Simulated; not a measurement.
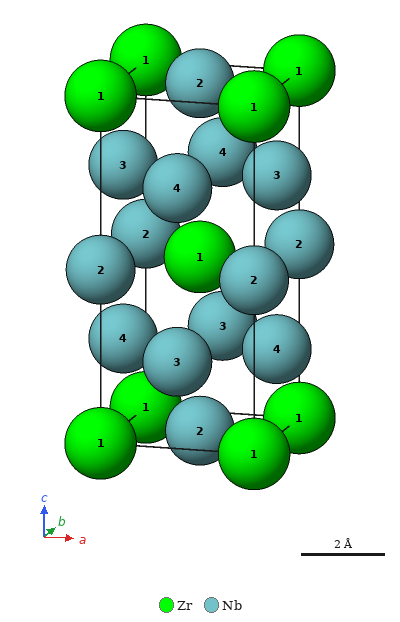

Figure 1. The input geometry (spheres-only view of the cell 2 times as large as that of the calculation, set on its symmetry axes, seen slightly off an axis; atoms are numbered from 1 in the order of the input).

## Run report: ZrNb3, single-point calculation

System: ZrNb3 (I4/mmm, 4 atoms in the cell).
Method: DFT PBE, scalar-relativistic, plane waves, PAW, no spin polarisation.

The structure was built on a prototype by a generator; it need not be a known phase. It belongs to a series of runs on one base structure; here: TiAl3 (D0_22) type (I4/mmm, No. 139). Figures and captions count atoms from 1; the log counts them from 0 in places.

### The input
```yaml
crystal:
  lattice:
    - [-1.9286897422, 1.9286897422, 4.3082420215]
    - [1.9286897422, -1.9286897422, 4.3082420215]
    - [1.9286897422, 1.9286897422, -4.3082420215]
  atoms:
    - { symbol: Zr, position: [0.0, 0.0, 0.0] }
    - { symbol: Nb, position: [0.5, 0.5, 0.0] }
    - { symbol: Nb, position: [0.25, 0.75, 0.5] }
    - { symbol: Nb, position: [0.75, 0.25, 0.5] }
basis:
  ecutwfc: 420
kpoints:
  mp_grid: { grid: [6, 6, 6] }
hamiltonian:
  xc: pbe
scf:
  occupations: { method: gaussian, width: 0.1 }
  lower_state_search: "off"
output:
  forces: true
  stress: true
  eigenvalues: true
```

Launch command:
```bash
dft run input.yaml --threads 1 --pin off --max-ram 2560MiB --backend cpu --events-out ev --progress --plain --runs-dir out
```

### Output
```
Engine: dft, aarch64-unknown-linux-gnu
Pseudopotentials: kind: paw
Pseudopotential: Zr, paw, valence charge 12, recommended cutoff 420 eV (normal), Zr.paw
Pseudopotential: Nb, paw, valence charge 13, recommended cutoff 420 eV (normal), Nb.paw
Functional definition: PBE
  parameter kappa = 0.804
  parameter beta = 0.06672455060314922
  exchange = pbe_x(kappa = kappa, mu = beta*pi^2/3)
  correlation = pbe_c(beta = beta)
Crystal: 4 atoms, lattice volume = 64.104 Å³
Basis set: ecut = 420 eV, 1299 PW (Γ), exchange–correlation on 72×72×72 points (8 copies of the dense FFT grid, shifted against one another)
Bands: 31, of which v1, the nominal top of the filled ones, is band 26 counted from 1 (25 counted from 0)
Symmetry: 16 space group operations
Space group: I4/mmm (ITA 139), of the structure as read, at distance tolerance 4.0e-5 Å
k-points: 30 of 216
Non-local potential: Zr, projectors of the file, l = 0: 3, l = 1: 2, l = 2: 2, l = 3: 2
Non-local potential: Nb, projectors of the file, l = 0: 3, l = 1: 2, l = 2: 2, l = 3: 1
PAW form: soft (Blöchl's): semilocal exchange-correlation on the pseudo side does not see the compensation charge
PAW one-centre angular grid: Zr, 590 points (default); XC on 64 Gauss nodes
PAW one-centre angular grid: Nb, 590 points (default); XC on 64 Gauss nodes
Initial density: superposition of atomic densities (neutral atoms: chi_scale 0, normalization atom), corrected by the library's trained network
Initial wavefunctions: pseudopotential atomic-orbital guess
Functional: x = pbe(κ = 0.804, μ = 0.2195149727645171), c = pbe(β = 0.06672455060314922)
SCF iter   1: F=—  HF=-17838.262868 eV  |F-HF|=—  |Δ(HF+E_count)|=         —  Δρ=8.24e-3  dr2=5.22e-2  ethr=1.77e-3  ⟨swp⟩=4.1  Hψ=3533  notcnv=0
preconditioner: auto → Kerker (q_TF=auto, 2.626 Å⁻¹)  [metal: Δε(μ)=0.061 eV  Ē_g=3.693 eV  σ=0.100 eV  W_gap=0.32  n_scr=14 (ndim 8)  ℏωp=20.2 eV  f_vac=0.000  D(μ)=4.64/eV (n_scr^D=44)]
SCF iter   2: F=—  HF=-17838.259753 eV  |F-HF|=—  |Δ(HF+E_count)|=   3.12e-3  Δρ=4.59e-3  dr2=1.37e-2  ethr=1.02e-4  ⟨swp⟩=1.0  Hψ=1171  notcnv=0  defer=1
SCF iter   3: F=—  HF=-17838.258700 eV  |F-HF|=—  |Δ(HF+E_count)|=   1.05e-3  Δρ=5.82e-4  dr2=1.31e-4  ethr=2.69e-5  ⟨swp⟩=1.8  Hψ=1028  notcnv=0  defer=1
SCF iter   4: F=—  HF=-17838.258690 eV  |F-HF|=—  |Δ(HF+E_count)|=   9.18e-6  Δρ=9.32e-5  dr2=4.83e-6  ethr=2.57e-7  ⟨swp⟩=2.2  Hψ=1440  notcnv=0  defer=1
SCF iter   5: F=—  HF=-17838.258692 eV  |F-HF|=—  |Δ(HF+E_count)|=   1.55e-6  Δρ=2.18e-5  dr2=2.13e-7  ethr=9.47e-9  ⟨swp⟩=1.9  Hψ=1158  notcnv=0  defer=1
SCF iter   6: F=-17838.258692 eV  HF=-17838.258692 eV  |F-HF|=1.68e-9  |Δ(HF+E_count)|=   2.80e-8  Δρ=4.02e-6  dr2=8.01e-9  ethr=1.96e-10  ⟨swp⟩=5.9  Hψ=3553  notcnv=0
SCF 1 converged in 6 iterations: F = -17838.258692 eV  dr2 = 8.01e-9
  greatest PAW one-centre occupation: 0.998 electrons in one spin orbital (limit 2), on the Nb atom at site 3 (counted from 0), in its partial waves of l = 0
```

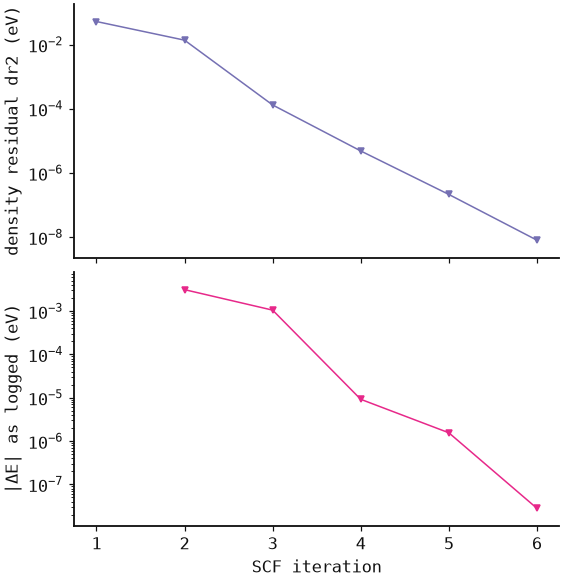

Figure 2. Convergence of the self-consistent field: density residual dr2 and size of the energy change against the SCF iteration. The residual falls at every step.

```
SCF converged after 6 iterations
Free energy (F): -17838.258692 eV
Harris-Foulkes:  -17838.258692 eV  (|F-HF|=1.68e-9)
Internal energy: -17838.236486 eV  (E = F + TS)
E sigma→0 (E₀):  -17838.247589 eV
Entropy (-TS):   -0.022206 eV (-5.552 meV/atom)
Fermi energy:    20.763140 eV
--- Per-component energies (eV) ---
  E_band       = -108.885079
  E_kinetic    = 1549.802208
  E_local      = -2333.302431  (includes V_loc(G=0)·N_el)
  E_nonlocal   = 445.533841
  E_hartree    = 740.466127
  E_xc         = -698.813041
  E_vxc        = -844.052448  (∫ρ·V_xc dr)
  E_paw        = -12177.339370  (= ΣΔE_a)
  E_vpaw       = -407.799245  (= ΣTr[D̂ρ^β])
  E_aug_tail   = 0.000047  (compensation charges beyond the density's cutoff)
  E_ewald      = -5364.583866
  E_smearing   = -0.022206  (= −TS)
  E_closure    = 0.000000  (closes the sum)
  Σ components = -17838.258692   (vs F -17838.258692, Δ=0.00e0)
--- Forces (eV/Å), atoms counted from 1 ---
  atom   1  Zr    -0.00000000     0.00000000     0.00000000
  atom   2  Nb    -0.00000000     0.00000000     0.00000000
  atom   3  Nb     0.00000000     0.00000000     0.00000000
  atom   4  Nb     0.00000000     0.00000000     0.00000000
  max |Σ_I F_I| component: 1.73e-18 eV/Å
--- Stress (GPa, compression-positive) ---
       34.155851       0.000000       0.000000
        0.000000      34.155851       0.000000
       -0.000000       0.000000      52.825107
  P = ⅓ Tr σ = 40.3789 GPa (403.789 kbar)
--- Band table (eV; the first three rows and the last of 30) ---
  k-point 0: bands = ["-33.7043", "-33.3257", "-33.2720", "-26.9887", "-10.3885", "-10.2731", "-10.2731", "-9.7629", "-9.7629", "-9.4953", "-9.0629", "-9.0309", "-9.0309", "-5.1159", "-5.1120", "-5.1120", "14.5193", "16.0472", "16.9012", "17.0340", "17.1390", "19.5192", "19.5192", "19.7258", "19.7258", "20.0294", "21.6701", "21.6701", "22.4729", "22.7092", "23.5376"]
  k-point 1: bands = ["-33.6511", "-33.3297", "-33.3176", "-26.9940", "-10.4407", "-10.1992", "-9.9650", "-9.9515", "-9.7322", "-9.3726", "-9.3640", "-9.0878", "-8.9965", "-5.2738", "-5.1290", "-5.0979", "15.3699", "16.6792", "17.7540", "17.7935", "17.8954", "18.5911", "18.6513", "20.2218", "20.2497", "20.6072", "20.8458", "21.9833", "22.4400", "22.7681", "23.0329"]
  k-point 2: bands = ["-33.5331", "-33.4072", "-33.3490", "-26.9980", "-10.6171", "-10.2241", "-10.1643", "-9.9071", "-9.7064", "-9.2717", "-9.2328", "-9.2022", "-8.9377", "-5.2742", "-5.1606", "-5.0694", "17.1315", "17.1316", "17.2583", "17.8541", "19.2224", "19.6357", "19.6706", "19.9095", "20.1921", "20.7812", "20.8067", "21.3413", "22.0061", "22.2731", "22.9588"]
  k-point 29: bands = ["-33.6389", "-33.3922", "-33.2726", "-26.9976", "-10.4392", "-10.4392", "-9.8375", "-9.5628", "-9.5628", "-9.5593", "-9.4747", "-9.0489", "-9.0489", "-5.2490", "-5.1006", "-5.1006", "15.7722", "15.8012", "16.6474", "16.7017", "16.7017", "16.8940", "18.0056", "18.3920", "20.6988", "21.0237", "23.4680", "23.4680", "24.0931", "24.0931", "25.7750"]
```

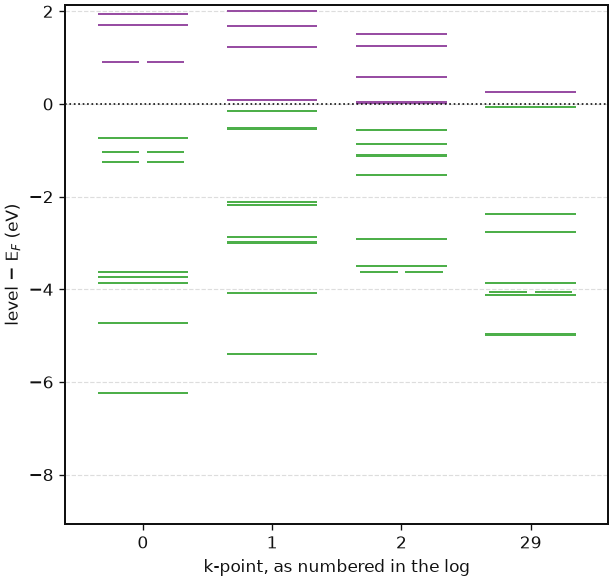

Figure 3. Kohn–Sham levels near the Fermi level (dotted) at the few k-points that the log prints; levels within 0.02 eV of each other stand side by side. The system is metallic on the full mesh.

### Results in brief

- outcome: converged
- space group (tolerance 0.01 Å): I4/mmm (139)
- electrons treated: 51
- free energy: −17838.2587 eV
- Fermi energy: 20.763 eV
- gap on the k-point mesh: none (metallic)
- pressure: 40.38 GPa
- largest force (length of the vector): under 0.001 eV/Å
- hardware: 1 thread of Arm Neoverse V2, 112 GiB of memory available, shared host
- wall time: 2.9 s
- peak memory: 0.37 GiB

### Notes

The cell is under a pressure of 40 GPa at this level, so it is not at its equilibrium volume.
